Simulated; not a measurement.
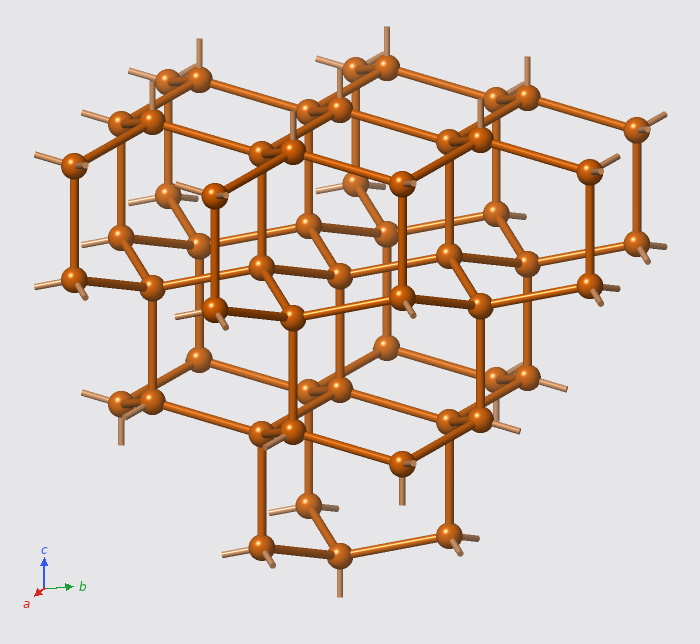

A cut-out of a periodic net derived from a crystal structure. Nodes are coloured by topological kind. Short stubs are edges that leave the cut-out.

**Describe the net.**

A uninodal 4-connected, three-periodic net. It is the lon net, known from lonsdaleite, wurtzite and tridymite.

**Give point symbol and coordination sequence.**

6^6, sequence 4, 12, 25, 44.

The net was derived as follows. System AcN (space group P6_3mc, No. 186); source of the atomic positions: the geometry relaxed at fixed volume with the program, DFT PBEsol, scalar-relativistic, plane waves, PAW; the starting structure was generated, so it need not be a known form of this composition. Bonds are taken as Ac–N below 2.8 Å. Atoms with one bond or none are removed and atoms with two bonds are replaced by edges, until no such atom is left. Ac and N are 4-connected nodes.

Run time: the PBEsol fixed-volume relaxation behind this (4 atoms in its input) took 82 s of wall time on 4 threads (processor not recorded). The program was a development build.
